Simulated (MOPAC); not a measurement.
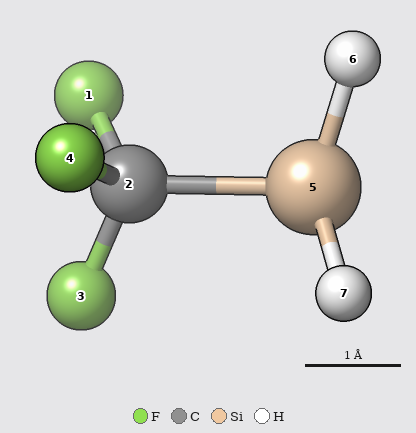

The input geometry (ball-and-stick view, seen at a tilt; atoms are numbered from 1 in the order of the input).

CH2F3Si: excited-state calculation

CH2F3Si, multiplicity 2, computed with PM6-D3H4X, ROHF, dispersion D3H4X (MOPAC 23.2.5).

The geometry comes from this level: GFN2-xTB.

Log
```
MOPAC v23.2.5
PM6-D3H4X CALCULATION RESULTS

 *  PM6-D3H4   - CORRECT DISPERSION AND HYDROGEN BOND TERMS USING THE D3H4 METHOD
 *  DOUBLET    - SPIN STATE DEFINED AS A DOUBLET
 *  RHF        - RESTRICTED HARTREE-FOCK CALCULATION
 *  C.I.=(N,M) - 3 DOUBLY FILLED LEVELS USED IN A C.I. INVOLVING 5 M.O.'S
 *  1SCF       - DO 1 SCF AND THEN STOP
 *  THREADS=1  - MULTI-THREADING NOT USED
 *  AUX        - OUTPUT AUXILIARY INFORMATION
 *  MECI       - M.E.C.I. WORKING TO BE PRINTED
PM6-D3H4X DOUBLET 1SCF MECI RHF C.I.=(5,3) AUX(PRECISION=6) T=10M THREADS=1
 job CH2F3Si
 FC(F)(F)[SiH2]
   ATOM   CHEMICAL          X               Y               Z
  NUMBER   SYMBOL      (ANGSTROMS)     (ANGSTROMS)     (ANGSTROMS)

     1       F         -0.07389000  *  -0.85054000  *   1.62194000  *
     2       C          0.26079000  *  -0.61804000  *   0.33753000  *
     3       F          0.16165000  *  -1.79900000  *  -0.30420000  *
     4       F          1.58138000  *  -0.31514000  *   0.34984000  *
     5      Si         -0.80992000  *   0.78424000  *  -0.48559000  *
     6       H         -0.69577000  *   1.95638000  *   0.36576000  *
     7       H         -0.42424000  *   0.84210000  *  -1.88527000  *

          CARTESIAN COORDINATES

    NO.       ATOM           X           Y           Z

     1         F         -0.0739     -0.8505      1.6219
     2         C          0.2608     -0.6180      0.3375
     3         F          0.1616     -1.7990     -0.3042
     4         F          1.5814     -0.3151      0.3498
     5        Si         -0.8099      0.7842     -0.4856
     6         H         -0.6958      1.9564      0.3658
     7         H         -0.4242      0.8421     -1.8853

           Empirical Formula: C H2 F3 Si  =     7 atoms

      MOLECULAR POINT GROUP   :   Cs

 DOUBLET STATE CALCULATION

      THERE ARE   15 DOUBLY FILLED LEVELS

      RHF CALCULATION, NO. OF DOUBLY OCCUPIED LEVELS = 15

                       NO. OF SINGLY OCCUPIED LEVELS =    1

 -------------------------------------------------------------------------------
 PM6-D3H4X DOUBLET 1SCF MECI RHF C.I.=(5,3) AUX(PRECISION=6) T=10M THREADS=1
 job CH2F3Si
 FC(F)(F)[SiH2]

     1SCF WAS SPECIFIED, SO BFGS WAS NOT USED
     SCF FIELD WAS ACHIEVED

                              PM6-D3H4X CALCULATION

          FINAL HEAT OF FORMATION =       -119.01172 KCAL/MOL =    -497.94504 KJ/MOL

          COSMO AREA              =        117.77 SQUARE ANGSTROMS
          COSMO VOLUME            =        107.69 CUBIC ANGSTROMS

          IONIZATION POTENTIAL    =          8.462233 EV          STATE:   1 DOUBLET A'
          HOMO (SOMO) LUMO (EV)   =      -11.847 ( -4.971) -0.780
          NO. OF FILLED LEVELS    =         15
          AND NO. OF OPEN LEVELS  =          1
          MOLECULAR WEIGHT        =         99.1075         POINT GROUP:  Cs

          MOLECULAR DIMENSIONS (Angstroms)

            Atom       Atom       Distance
            H     7    F     1     3.91003
            H     6    F     3     3.75145
           Si     5    F     4     2.09681

          SCF CALCULATIONS        =          1

          WALL-CLOCK TIME         =      0.023 SECONDS
          COMPUTATION TIME        =      0.021 SECONDS

   ATOM   CHEMICAL          X               Y               Z
  NUMBER   SYMBOL      (ANGSTROMS)     (ANGSTROMS)     (ANGSTROMS)

     1       F         -0.07389000  *  -0.85054000  *   1.62194000  *
     2       C          0.26079000  *  -0.61804000  *   0.33753000  *
     3       F          0.16165000  *  -1.79900000  *  -0.30420000  *
     4       F          1.58138000  *  -0.31514000  *   0.34984000  *
     5      Si         -0.80992000  *   0.78424000  *  -0.48559000  *
     6       H         -0.69577000  *   1.95638000  *   0.36576000  *
     7       H         -0.42424000  *   0.84210000  *  -1.88527000  *

                             CARTESIAN COORDINATES

   1    F       -0.073890000    -0.850540000     1.621940000
   2    C        0.260790000    -0.618040000     0.337530000
   3    F        0.161650000    -1.799000000    -0.304200000
   4    F        1.581380000    -0.315140000     0.349840000
   5   Si       -0.809920000     0.784240000    -0.485590000
   6    H       -0.695770000     1.956380000     0.365760000
   7    H       -0.424240000     0.842100000    -1.885270000

           Empirical Formula: C H2 F3 Si  =     7 atoms

      MOLECULAR POINT GROUP   :   Cs

                  EIGENVALUES
 -41.95786 -41.74045 -41.66180 -24.13599 -19.49524 -18.66428 -18.63338 -17.09694
 -16.39131 -16.36637 -16.09064 -15.05910 -15.02790 -12.72371 -11.84728  -4.97076
  -0.78037   0.10183   0.32614   0.91425   0.97195   1.93391   2.83870   2.91465
   2.97197   3.59881   3.84341

              NET ATOMIC CHARGES AND DIPOLE CONTRIBUTIONS

  ATOM NO.   TYPE          CHARGE      No. of ELECS.   s-Pop       p-Pop       d-Pop
    1          F          -0.196307        7.1963     1.96955     5.22676
    2          C           0.250634        3.7494     1.25810     2.49126
    3          F          -0.196497        7.1965     1.96957     5.22693
    4          F          -0.208828        7.2088     1.97049     5.23834
    5         Si           0.297893        3.7021     1.36819     2.01456     0.31936
    6          H           0.026550        0.9735     0.97345
    7          H           0.026555        0.9734     0.97344
 DIPOLE           X         Y         Z       TOTAL
 POINT-CHG.    -2.657     3.551    -2.075     4.897
 HYBRID         1.019    -0.828     0.532     1.416
 SUM           -1.638     2.723    -1.544     3.533

          ATOMIC ORBITAL ELECTRON POPULATIONS

     Atom    s        px        py        pz      x^2-y^2     xz        z^2       yz        xy
    1  F   1.96955   1.92606   1.95891   1.34180
    2  C   1.25810   0.81478   0.88792   0.78856
    3  F   1.96957   1.96856   1.45258   1.80579
    4  F   1.97049   1.32860   1.93623   1.97352
    5 Si   1.36819   0.67819   0.61716   0.71921   0.04649   0.03592   0.09404   0.09959   0.04332
    6  H   0.97345
    7  H   0.97344

          MULTI-ELECTRON CONFIGURATION INTERACTION CALCULATION

          COMPONENT OF SPIN  =  0.5

           NO OF CONFIGURATIONS CONSIDERED = 50

 CONFIGURATIONS CONSIDERED IN C.I.
 M.O. NUMBER :        13  14  15  16  17
          ENERGY

              1        1   1   1   1   0
         -1.4588       1   1   1   0   0

              2        1   1   1   1   0
          3.6504       1   1   0   1   0

              3        1   1   1   1   0
          4.3857       1   1   0   0   1

              4        1   1   1   1   0
          4.1623       1   0   1   1   0

              5        1   1   1   1   0
          5.1399       1   0   1   0   1

              6        1   1   1   1   0
          9.5966       1   0   0   1   1

              7        1   1   1   1   0
          7.3757       0   1   1   1   0

              8        1   1   1   1   0
          8.2971       0   1   1   0   1

              9        1   1   1   1   0
         15.9730       0   1   0   1   1

             10        1   1   1   1   0
         13.3863       0   0   1   1   1

             11        1   1   1   0   1
          0.5853       1   1   1   0   0

             12        1   1   1   0   1
          4.4286       1   1   0   1   0

             13        1   1   1   0   1
          6.5798       1   1   0   0   1

             14        1   1   1   0   1
          5.3233       1   0   1   1   0

             15        1   1   1   0   1
          7.7168       1   0   1   0   1

             16        1   1   1   0   1
         10.9077       1   0   0   1   1

             17        1   1   1   0   1
          8.2866       0   1   1   1   0

             18        1   1   1   0   1
         10.6239       0   1   1   0   1

             19        1   1   1   0   1
         17.0340       0   1   0   1   1

             20        1   1   1   0   1
         14.8300       0   0   1   1   1

             21        1   1   0   1   1
          4.1962       1   1   1   0   0

             22        1   1   0   1   1
         11.2831       1   1   0   1   0

             23        1   1   0   1   1
         12.1684       1   1   0   0   1

             24        1   1   0   1   1
          9.8354       1   0   1   1   0

             25        1   1   0   1   1
         10.9630       1   0   1   0   1

             26        1   1   0   1   1
         17.3974       1   0   0   1   1

             27        1   1   0   1   1
         15.7835       0   1   1   1   0

             28        1   1   0   1   1
         16.8549       0   1   1   0   1

             29        1   1   0   1   1
         26.5085       0   1   0   1   1

             30        1   1   0   1   1
         21.9622       0   0   1   1   1

             31        1   0   1   1   1
          5.0745       1   1   1   0   0

             32        1   0   1   1   1
          9.8189       1   1   0   1   0

             33        1   0   1   1   1
         11.0871       1   1   0   0   1

             34        1   0   1   1   1
         12.4797       1   0   1   1   0

             35        1   0   1   1   1
         13.9902       1   0   1   0   1

             36        1   0   1   1   1
         18.0821       1   0   0   1   1

             37        1   0   1   1   1
         13.3742       0   1   1   1   0

             38        1   0   1   1   1
         14.8285       0   1   1   0   1

             39        1   0   1   1   1
         22.1397       0   1   0   1   1

             40        1   0   1   1   1
         21.7018       0   0   1   1   1

             41        0   1   1   1   1
          7.9598       1   1   1   0   0

             42        0   1   1   1   1
         15.6891       1   1   0   1   0

             43        0   1   1   1   1
         16.7071       1   1   0   0   1

             44        0   1   1   1   1
         13.2964       1   0   1   1   0

             45        0   1   1   1   1
         14.5566       1   0   1   0   1

             46        0   1   1   1   1
         21.6335       1   0   0   1   1

             47        0   1   1   1   1
         20.2036       0   1   1   1   0

             48        0   1   1   1   1
         21.4078       0   1   1   0   1

             49        0   1   1   1   1
         31.7038       0   1   0   1   1

             50        0   1   1   1   1
         26.2123       0   0   1   1   1

  STATE       ENERGY (EV)        Q.N.  SPIN   SYMMETRY              POLARIZATION
         ABSOLUTE     RELATIVE                                X           Y           Z

    1+   -1.463523    0.000000     1+  DOUBLET     A'
    2     0.573646    2.037169     2   DOUBLET     A'        0.0018      0.0793      0.0209
    3     3.401362    4.864884     3   DOUBLET     A'        0.0282      0.0306      0.0114
    4     3.953178    5.416700     1   QUARTET     A'
    5     4.089350    5.552873     1   DOUBLET     A"        0.0004      0.0065      0.0264
    6     4.219499    5.683022     4   DOUBLET     A'        0.0577      0.0767      0.0276
    7     4.722810    6.186332     1   QUARTET     A"
    8     4.759664    6.223187     5   DOUBLET     A'        0.0013      0.0034      0.0011
    9     5.160045    6.623568     2   DOUBLET     A"        0.0001      0.0009      0.0035
   10     5.580104    7.043627     3   DOUBLET     A"        0.0000      0.0001      0.0003
   11     6.686498    8.150021     6   DOUBLET     A'        0.0001      0.0003      0.0001
   12     7.152353    8.615876     7   DOUBLET     A'        0.0010      0.0012      0.0002
   13     7.787617    9.251140     4   DOUBLET     A"        0.0000      0.0000      0.0000
   14     7.894745    9.358267     2   QUARTET     A'
   15     7.898160    9.361682     8   DOUBLET     A'
   16     8.575355   10.038878     9   DOUBLET     A'        0.0000      0.0001      0.0000
   17     9.412095   10.875618     2   QUARTET     A"
   18     9.647880   11.111403     5   DOUBLET     A"
   19    10.157246   11.620769     6   DOUBLET     A"        0.0000      0.0000      0.0000
   20    10.499531   11.963053     3   QUARTET     A"
   21    10.647808   12.111331    10   DOUBLET     A'
   22    11.004183   12.467705    11   DOUBLET     A'        0.0006      0.0009      0.0003
   23    11.066472   12.529994     7   DOUBLET     A"
   24    11.395561   12.859084     8   DOUBLET     A"
   25    12.234274   13.697797    12   DOUBLET     A'        0.0000      0.0001      0.0000
   26    12.707597   14.171119    13   DOUBLET     A'        0.0001      0.0001      0.0000
   27    13.275761   14.739284     9   DOUBLET     A"
   28    13.277788   14.741310     4   QUARTET     A"
   29    13.447714   14.911237    10   DOUBLET     A"
   30    14.183561   15.647084    14   DOUBLET     A'
   31    14.501195   15.964718    11   DOUBLET     A"
   32    14.514659   15.978181     5   QUARTET     A"
   33    15.095627   16.559149    12   DOUBLET     A"
   34    15.293293   16.756816    15   DOUBLET     A'
   35    15.650103   17.113626     3   QUARTET     A'
   36    15.694272   17.157795    16   DOUBLET     A'
   37    16.839498   18.303021    17   DOUBLET     A'
   38    17.177376   18.640899     4   QUARTET     A'
   39    17.333687   18.797210    18   DOUBLET     A'
   40    17.499392   18.962915    13   DOUBLET     A"
   41    18.101777   19.565300    19   DOUBLET     A'
   42    19.909173   21.372695    20   DOUBLET     A'
   43    21.511295   22.974817    21   DOUBLET     A'
   44    21.578814   23.042337    14   DOUBLET     A"
   45    21.721715   23.185238    22   DOUBLET     A'
   46    21.896195   23.359718     6   QUARTET     A"
   47    22.420369   23.883892    15   DOUBLET     A"
   48    26.216344   27.679867    16   DOUBLET     A"
   49    26.917294   28.380817    23   DOUBLET     A'
   50    31.903226   33.366749    24   DOUBLET     A'

           'RELATIVE ENERGY' Is relative to the lowest state calculated.
           This may or may not be the ground state.
           The "+" symbol indicates the root used.

 *                    *
 * JOB ENDED NORMALLY *
 *                    *

 TOTAL JOB TIME:             0.04 SECONDS

 == MOPAC DONE ==
```

This output came from the following input.

The input (ch2f3si.mop)
```
PM6-D3H4X DOUBLET 1SCF MECI RHF C.I.=(5,3) AUX(PRECISION=6) T=10M THREADS=1
job CH2F3Si
FC(F)(F)[SiH2]
F     -0.073890    -0.850540     1.621940
C      0.260790    -0.618040     0.337530
F      0.161650    -1.799000    -0.304200
F      1.581380    -0.315140     0.349840
Si    -0.809920     0.784240    -0.485590
H     -0.695770     1.956380     0.365760
H     -0.424240     0.842100    -1.885270
```

Launched with:
```bash
mopac ch2f3si.mop
```

Key numbers

- outcome: converged
- heat of formation: −119.01 kcal/mol
- basis functions: 27
- dipole moment: 3.53 D
- hardware: 1 thread of Arm Neoverse N1, 54 GiB of memory available, shared host
- peak memory: 0.12 GiB

Notes

MOPAC's energies along a path are heats of formation.
